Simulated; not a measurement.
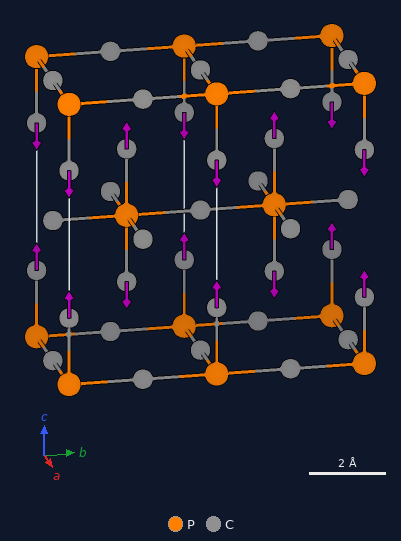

This is a relaxation of solid PC4 (a generated structure, set up in I4/mmm) (coarse preliminary run). The starting structure is drawn; purple arrows show the displacements (the part carried along by the change of the cell is left out), at their true length.

A ball-and-stick model of the conventional cell (2 times the calculation's cell), repeated 1 × 2 × 1 with one cell outlined, seen from a free direction. Lengths and directions refer to the drawn axes.

The calculation used an electronic-structure code, DFT PBE, scalar-relativistic, plane waves, PAW.

Input
```yaml
crystal:
  lattice:
    - [-1.9963492, 1.9963492, 3.90890075]
    - [1.9963492, -1.9963492, 3.90890075]
    - [1.9963492, 1.9963492, -3.90890075]
  atoms:
    - { symbol: P, position: [0.0, 0.0, 0.0] }
    - { symbol: C, position: [0.237, 0.237, 0.0] }
    - { symbol: C, position: [0.763, 0.763, 0.0] }
    - { symbol: C, position: [0.5, 0.0, 0.5] }
    - { symbol: C, position: [0.0, 0.5, 0.5] }
basis:
  ecutwfc: 420
kpoints:
  mp_grid: { grid: [6, 6, 6] }
hamiltonian:
  xc: pbe
scf:
  occupations: { method: gaussian, width: 0.1 }
  lower_state_search: "off"
output:
  forces: true
  stress: true
  eigenvalues: true
relax:
  adjacent_minimum: "off"
  f_tol: 0.04
  max_steps: 70
  cell: { stress_tol: 0.4 }
```

Command:
```bash
dft run input.yaml --threads 1 --pin off --max-ram 2560MiB --backend cpu --events-out ev --progress --plain --runs-dir out
```

What did the optimiser do to the structure, and how much energy did it gain?

Answer. The energy falls by 1275 meV per atom in 12 accepted moves (14 points after the start). The largest force component goes from 0.36 to 0.00085 eV/Å. Pressure: −22.05 GPa at the start and 0.00 GPa at the end. At 2 points the geometry stayed and the basis and grid were re-selected for the new cell (energy shift of 2.1 meV per atom at most each time). The largest moves relative to the cell, 0.79 Å, are those of C2 and C3. C3 goes along −c. P stays in place. The volume changes by −38.5 %, with a = b 3.993 → 3.652 Å (−8.5 %), c 7.818 → 5.747 Å (−26.5 %). Among the contacts that change: C2–C3 4.112 → 1.450 Å, C2–C4 2.866 → 1.965 Å, P1–C2 1.853 → 2.148 Å, P1–C4 1.996 → 1.826 Å. New bonds form, among them: C2–C3 (4.11 → 1.45 Å). The space group stays I4/mmm (No. 139).

The PBE cell relaxation behind this (5 atoms in its input) took 64 s on one thread of Intel Xeon at 2.5 GHz (Skylake/Cascade Lake), with a peak memory of 0.38 GiB. The host was shared, so the time is rough. The program was a development build.
